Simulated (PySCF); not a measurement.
# Two runs on H$_{2}$O

System: H$_{2}$O, SMILES O.
Method of the first run: TDDFT CAM-B3LYP/def2-TZVPD, vertical, IEF-PCM water (non-equilibrium linear response), core orbitals frozen in the response (PySCF 2.14.0).

The geometry comes from this level: PBE0-D3(BJ)/def2-TZVP. Text and figures count atoms from 1; the logs count them from 0 in places.

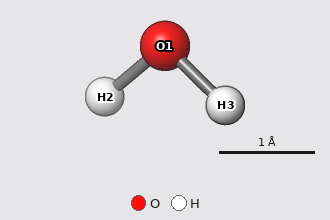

Fig. 1: The input geometry (ball-and-stick view, seen at a tilt; atoms are numbered from 1 in the order of the input). Bond lengths as drawn: H–O 0.96 Å.

### Input file, the first run
```
{"job": {"kind": "uv", "xc": "CAM-B3LYP", "basis": "def2-TZVPD", "nstates": 12, "ntriplets": 4, "solvent": "water"}, "charge": 0, "multiplicity": 1}
O      0.002123     0.073376    -0.000587
H     -0.775385    -0.488797    -0.001020
H      0.747022    -0.531249     0.009168
```

The first line tells a small driver script what to run in PySCF; the rest is the geometry in Å.

Hardware: 2 threads of Arm Neoverse V1, 24 GiB of memory available, shared host.

### Output (the first run)
```
coarse grid: 2328 points
cycle   1  E = -76.3815957281  dE = -5.435e-02  |g| = 6.273e-01  |ddm| = 9.007e-01
cycle   2  E = -76.3423918407  dE =  3.920e-02  |g| = 8.082e-01  |ddm| = 5.722e-01
cycle   3  E = -76.4497901742  dE = -1.074e-01  |g| = 2.571e-02  |ddm| = 3.083e-01
cycle   4  E = -76.4498944196  dE = -1.042e-04  |g| = 3.631e-03  |ddm| = 1.345e-02
cycle   5  E = -76.4498976233  dE = -3.204e-06  |g| = 7.364e-04  |ddm| = 2.779e-03
final grid: 21952 points
cycle   6  E = -76.4487247281  dE = -1.309e-05  |g| = 1.455e-03  |ddm| = 9.805e-03
cycle   7  E = -76.4487247843  dE = -5.617e-08  |g| = 1.440e-03  |ddm| = 1.185e-03
cycle   8  E = -76.4487250961  dE = -3.118e-07  |g| = 2.102e-04  |ddm| = 6.088e-04
cycle   9  E = -76.4487251054  dE = -9.312e-09  |g| = 2.975e-05  |ddm| = 1.151e-04
cycle  10  E = -76.4487251057  dE = -3.172e-10  |g| = 3.768e-06  |ddm| = 3.172e-05
converged SCF energy = -76.4487251057

Static polarisability (au): isotropic 11.480, principal 11.324 11.501 11.615

Singlet excitations
state   eV       nm        f      main configurations
  1   7.7484    160.0   0.07124   H->L 0.98
  2   9.4334    131.4   0.00000   H->L+1 0.95
  3   9.7369    127.3   0.00322   H->L+2 0.97
  4   9.7617    127.0   0.10409   H-1->L 0.85, H->L+3 0.12
  5  10.1530    122.1   0.00970   H->L+3 0.83, H-1->L 0.12
  6  11.5169    107.7   0.00325   H-1->L+1 0.96
  7  11.5188    107.6   0.00000   H->L+4 0.94
  8  11.8165    104.9   0.00389   H-1->L+3 0.98
  9  12.0707    102.7   0.01701   H-1->L+2 0.93
 10  12.4041    100.0   0.03710   H->L+5 0.97
 11  13.1966     94.0   0.03884   H->L+6 0.93
 12  13.4280     92.3   0.05650   H->L+7 0.95

Triplet excitations (Tamm-Dancoff, eV): 7.3303 9.2959 9.3851 9.5704
```

For the second run the input was changed thus:
```diff
-"xc": "CAM-B3LYP"
+"xc": "B3LYP"
```

How does the second run compare with the first run?

The total energies belong to different methods, so their difference says nothing on which is more stable or more accurate. The HOMO goes from −10.69 to −8.82 eV. The LUMO goes from 1.07 to 0.14 eV. The dipole moment goes from 2.30 to 2.25 D. The lowest excitation goes from 7.75 to 7.60 eV. The strongest computed line goes from 9.76 to 9.60 eV (the strongest in each run, whichever transition that is). The functional changes from CAM-B3LYP to B3LYP. The number of SCF iterations is the same.

### Output (the second run)
```
coarse grid: 2328 points
cycle   1  E = -76.3939458787  dE =  1.523e-03  |g| = 6.981e-01  |ddm| = 9.069e-01
cycle   2  E = -76.2306820280  dE =  1.633e-01  |g| = 1.173e+00  |ddm| = 7.771e-01
cycle   3  E = -76.4777731819  dE = -2.471e-01  |g| = 3.659e-02  |ddm| = 5.056e-01
cycle   4  E = -76.4780383151  dE = -2.651e-04  |g| = 5.723e-03  |ddm| = 2.099e-02
cycle   5  E = -76.4780428293  dE = -4.514e-06  |g| = 9.564e-04  |ddm| = 2.226e-03
final grid: 21952 points
cycle   6  E = -76.4765611982  dE = -1.718e-05  |g| = 1.119e-03  |ddm| = 1.106e-02
cycle   7  E = -76.4765612966  dE = -9.846e-08  |g| = 6.808e-04  |ddm| = 7.783e-04
cycle   8  E = -76.4765613380  dE = -4.138e-08  |g| = 4.410e-04  |ddm| = 4.215e-04
cycle   9  E = -76.4765613699  dE = -3.190e-08  |g| = 3.651e-05  |ddm| = 1.827e-04
cycle  10  E = -76.4765613702  dE = -2.340e-10  |g| = 1.949e-06  |ddm| = 1.918e-05
converged SCF energy = -76.4765613702

Static polarisability (au): isotropic 11.668, principal 11.499 11.740 11.764

Singlet excitations
state   eV       nm        f      main configurations
  1   7.5988    163.2   0.07140   H->L 1.00
  2   9.1956    134.8   0.00000   H->L+1 0.98
  3   9.5089    130.4   0.00340   H->L+2 0.99
  4   9.6033    129.1   0.09461   H-1->L 0.77, H->L+3 0.23
  5   9.8864    125.4   0.01907   H->L+3 0.74, H-1->L 0.22
  6  11.2916    109.8   0.00449   H-1->L+1 0.99
  7  11.3326    109.4   0.00000   H->L+4 0.98
  8  11.5962    106.9   0.00282   H-1->L+3 0.99
  9  11.8530    104.6   0.01759   H-1->L+2 0.94
 10  12.2063    101.6   0.04039   H->L+5 0.99
 11  12.9825     95.5   0.04811   H->L+6 0.95
 12  13.1961     94.0   0.04883   H->L+7 0.99

Triplet excitations (Tamm-Dancoff, eV): 7.2075 9.0701 9.2522 9.3145
```

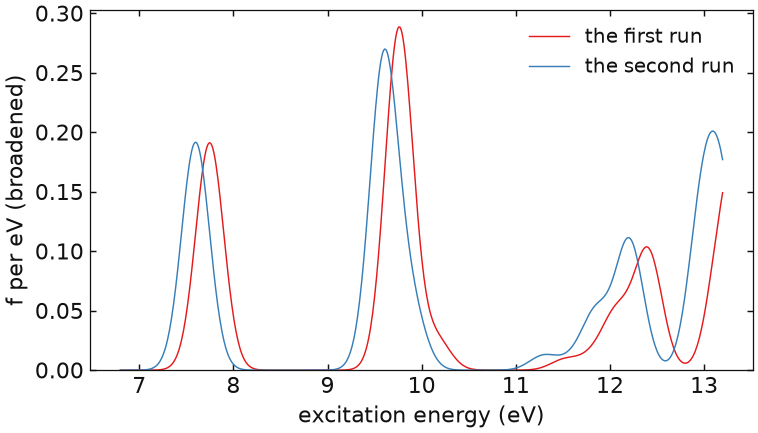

Fig. 2: Absorption of the two runs from their computed states, each broadened by a Gaussian of 0.35 eV full width; the range ends where the shorter list of states ends.

### The two runs side by side

```tsv
quantity	the first run	the second run
outcome	converged	converged
total energy (hartree)	−76.448725	−76.476561
HOMO (eV)	−10.69	−8.82
LUMO (eV)	1.07	0.14
dipole moment (D)	2.30	2.25
lowest excitation (eV)	7.75	7.60
SCF iterations	10	10
strongest computed line (eV)	9.76	9.60
basis functions	58	58
wall time (shared host)	0.8 s	0.7 s
```
